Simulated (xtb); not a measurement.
# C2H4BO+ (SMILES CBC#[O+]) at GFN2-xTB

Aim: the vertical singlet–triplet gap of C2H4BO+ at GFN2-xTB, from 2 runs. 

Program for the calculation: xtb 6.7.1.

1 further run of the same task is left out (set aside as unsound or not needed).

### Step 1. The system as given

C2H4BO+ has 8 atoms, charge +1, and is taken as a singlet. SMILES: `CBC#[O+]`. The coordinates come from a GFN2-xTB relaxation.

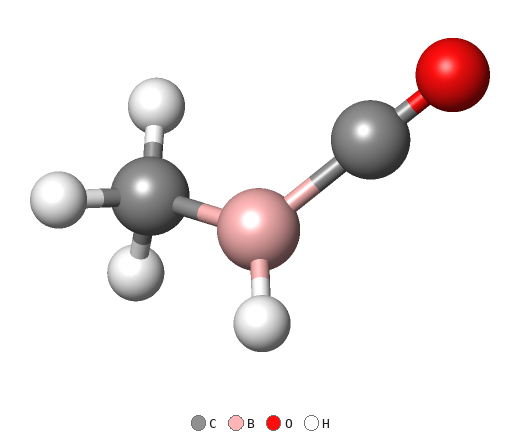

Viewed from a chosen angle; carbon grey, boron pink, oxygen red, hydrogen white.

### Step 2. Energy and gradient at GFN2-xTB

File in.coord:

```
$coord angs
    -0.4841900     0.8196900    -0.3125300  C
    -0.1714700    -0.5685400     0.2531900  B
     1.2663200    -1.0642700     0.3559700  C
     2.3109900    -1.4363400     0.4389300  O
    -1.2035800     0.7387600    -1.1383600  H
    -1.0827600     1.3952700     0.4066200  H
     0.3566300     1.4259900    -0.6349400  H
    -0.9919300    -1.3105700     0.6311300  H
$end
```

On the command line:

```
xtb --grad --chrg 1 -- in.coord > out.txt 2> xtb.err
```

The program printed:

```text
* xtb version 6.7.1
[...]
          :  # basis functions                  20          :
[...]
          :  # electrons                        20          :
[...]
          :  Hamiltonian                  GFN2-xTB          :
[...]
          :  net charge                          1          :
          :  unpaired electrons                  0          :
[...]
   *** convergence criteria satisfied after 12 iterations ***
[...]
         ::                     SUMMARY                     ::
         :::::::::::::::::::::::::::::::::::::::::::::::::::::
         :: total energy             -11.093812255148 Eh    ::
         :: gradient norm              0.000906674184 Eh/a0 ::
         :: HOMO-LUMO gap              1.986643102262 eV    ::
         ::.................................................::
         :: SCC energy               -11.267004091174 Eh    ::
         :: -> isotropic ES            0.138973316900 Eh    ::
         :: -> anisotropic ES         -0.013838030952 Eh    ::
         :: -> anisotropic XC          0.005054517490 Eh    ::
         :: -> dispersion             -0.002203332120 Eh    ::
         :: repulsion energy           0.173191836026 Eh    ::
         :: add. restraining           0.000000000000 Eh    ::
         :: total charge               1.000000000000 e     ::
         :::::::::::::::::::::::::::::::::::::::::::::::::::::
[...]
        10        2.0000           -0.6564260             -17.8623 (HOMO)
        11                         -0.5834182             -15.8756 (LUMO)
[...]
     #   Z          covCN         q      C6AA      α(0)
     1   6 C        3.676    -0.193    24.557     7.100
     2   5 B        2.747     0.232    17.892     7.080
     3   6 C        1.760     0.280    24.861     8.063
     4   8 O        0.856     0.127    13.513     4.929
     5   1 H        0.923     0.179     1.209     1.720
     6   1 H        0.923     0.180     1.209     1.719
     7   1 H        0.925     0.112     1.678     2.026
     8   1 H        0.939     0.083     1.946     2.181
[...]
     #   Z sym  total        # sym  WBO       # sym  WBO       # sym  WBO
 ---------------------------------------------------------------------------
     1   6 C    3.986 --     2 B    1.190     7 H    0.974     5 H    0.848
                             6 H    0.847
     2   5 B    3.273 --     1 C    1.190     3 C    0.961     8 H    0.896
     3   6 C    3.668 --     4 O    2.571     2 B    0.961
     4   8 O    2.743 --     3 C    2.571
     5   1 H    0.968 --     1 C    0.848
     6   1 H    0.968 --     1 C    0.847
     7   1 H    0.987 --     1 C    0.974
     8   1 H    0.993 --     2 B    0.896
 ---------------------------------------------------------------------------
[...]
molecular dipole:
                 x           y           z       tot (Debye)
 q only:        0.472      -0.636       0.235
   full:        0.702      -0.697       0.243       2.591
molecular quadrupole (traceless):
[...]
          | TOTAL ENERGY              -11.093812255148 Eh   |
          | GRADIENT NORM               0.000906674184 Eh/α |
          | HOMO-LUMO GAP               1.986643102262 eV   |
           -------------------------------------------------
[...]
```

Standard error:

```text
normal termination of xtb
```

Wall time 0.038 s (1 thread of Intel Xeon Platinum 8259CL at 2.50GHz (Skylake/Cascade Lake), shared host).

### Step 3. The triplet at the same level

File .CHRG:

```
1
```

File .UHF:

```
2
```

File struc.tmol:

```
$coord
     -0.914986492283      1.548989607094     -0.590596105729  c
     -0.324031338590     -1.074384890895      0.478459757494  b
      2.392997986136     -2.011178822655      0.672685808583  c
      4.367138176749     -2.714289221845      0.829457487882  o
     -2.274436569077      1.396054071829     -2.151188631229  h
     -2.046119858700      2.636678169907      0.768400436795  h
      0.673933027825      2.694730556455     -1.199862705570  h
     -1.874476034800     -2.476618367151      1.192662849035  h
$end
```

On the command line:

```
xtb struc.tmol --grad -P 1 > run.log 2> xtb.err
```

The program printed:

```text
* xtb version 6.7.1
[...]
          :  # basis functions                  20          :
[...]
          :  # electrons                        20          :
[...]
          :  Hamiltonian                  GFN2-xTB          :
[...]
          :  net charge                          1          :
          :  unpaired electrons                  2          :
[...]
   *** convergence criteria satisfied after 13 iterations ***
[...]
         ::                     SUMMARY                     ::
         :::::::::::::::::::::::::::::::::::::::::::::::::::::
         :: total energy             -10.994260636293 Eh    ::
         :: gradient norm              0.151441638996 Eh/a0 ::
         :: HOMO-LUMO gap              1.983161536818 eV    ::
         ::.................................................::
         :: SCC energy               -11.167452472314 Eh    ::
         :: -> isotropic ES            0.128583828157 Eh    ::
         :: -> anisotropic ES         -0.014631612547 Eh    ::
         :: -> anisotropic XC          0.006567536595 Eh    ::
         :: -> dispersion             -0.002098978302 Eh    ::
         :: repulsion energy           0.173191836021 Eh    ::
         :: add. restraining           0.000000000000 Eh    ::
         :: total charge               1.000000000000 e     ::
         :::::::::::::::::::::::::::::::::::::::::::::::::::::
[...]
        11        1.0000           -0.5469097             -14.8822 (HOMO)
        12                         -0.4740298             -12.8990 (LUMO)
[...]
     #   Z          covCN         q      C6AA      α(0)
     1   6 c        3.676    -0.170    24.066     7.029
     2   5 b        2.747     0.150    19.076     7.311
     3   6 c        1.760     0.216    26.171     8.272
     4   8 o        0.856     0.013    14.937     5.182
     5   1 h        0.923     0.157     1.343     1.812
     6   1 h        0.923     0.157     1.343     1.813
     7   1 h        0.925     0.231     0.954     1.528
     8   1 h        0.939     0.245     0.897     1.480
[...]
     #   Z sym  total        # sym  WBO       # sym  WBO       # sym  WBO
 ---------------------------------------------------------------------------
     1   6 c    3.906 --     2 b    1.148     5 h    0.903     6 h    0.903
                             7 h    0.760     8 h    0.117
     2   5 b    3.339 --     3 c    1.253     1 c    1.148     8 h    0.618
                             4 o    0.164
     3   6 c    3.727 --     4 o    2.372     2 b    1.253
     4   8 o    2.608 --     3 c    2.372     2 b    0.164
     5   1 h    0.973 --     1 c    0.903
     6   1 h    0.973 --     1 c    0.903
     7   1 h    0.924 --     1 c    0.760
     8   1 h    0.850 --     2 b    0.618     1 c    0.117
 ---------------------------------------------------------------------------
[...]
molecular dipole:
                 x           y           z       tot (Debye)
 q only:       -0.302      -0.244       0.125
   full:       -0.374      -0.278       0.145       1.239
molecular quadrupole (traceless):
[...]
          | TOTAL ENERGY              -10.994260636293 Eh   |
          | GRADIENT NORM               0.151441638996 Eh/α |
          | HOMO-LUMO GAP               1.983161536818 eV   |
           -------------------------------------------------
[...]
```

Standard error:

```text
normal termination of xtb
```

Run time: 0.038 s. Hardware: 1 thread of Intel Xeon Platinum 8259CL at 2.50GHz (Skylake/Cascade Lake), shared host.

### Step 4. What came out

At GFN2-xTB:

| quantity | value |
| --- | --- |
| singlet: total energy | -11.09381 Eh |
| singlet: HOMO energy | -17.86 eV |
| singlet: LUMO energy | -15.88 eV |
| singlet: HOMO–LUMO gap | 1.99 eV |
| singlet: dispersion energy | -5.78 kJ/mol |
| singlet: largest force on an atom | 0.026 eV/Å |
| singlet: mean polarisability (D4 model) | 34.8 bohr³ |
| triplet: total energy | -10.99426 Eh |
| triplet: HOMO energy (partly filled) | -14.88 eV |
| triplet: LUMO energy | -12.90 eV |
| triplet: dispersion energy | -5.51 kJ/mol |
| triplet: largest force on an atom | 5.370 eV/Å |
| triplet: mean polarisability (D4 model) | 34.4 bohr³ |
| vertical energy of the triplet above the singlet | 2.709 eV |

What this shows: The method runs without spin polarisation, so open shells lack the exchange term that lowers high spin: such gaps come out too high and can have the wrong sign. At this shape the triplet lies 2.71 eV (62 kcal/mol) above the singlet. Mulliken charges (singlet) run from -0.19 on C1 to +0.28 on C3. Mulliken charges (triplet) run from -0.17 on C1 to +0.24 on H8.
